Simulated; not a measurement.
# 2H-NbSSe under 2H-TaSSe: electron bands by spin

2H-NbSSe under 2H-TaSSe, a = 3.405 Å in the plane. Computed with r²SCAN (a plane-wave cutoff of 500 eV and 18 × 18 × 1 k-points). The cell of 6 atoms carries a moment of 1.58 μB. Zero is the Fermi level, the same for both spins.

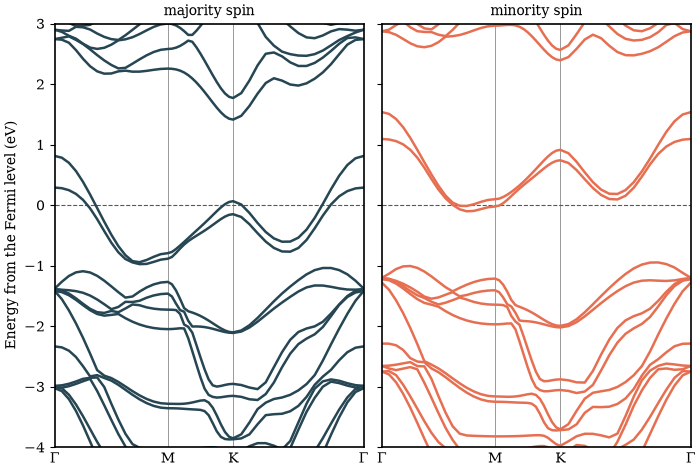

Two majority bands cross the Fermi level. Two minority bands cross the Fermi level. The bands are those of this one magnetic state; whether another order of the moments lies lower isn't tested here. Spin–orbit coupling is left out.

Measured cost: 2 min on 4 threads of Intel Xeon Platinum 8488C (Sapphire Rapids), shared host (SCF, bands and DOS, r2SCAN-D4, spin-polarised, TaNbSe2S2, 6 atoms, k-mesh 18×18×1, cutoff 500 eV).
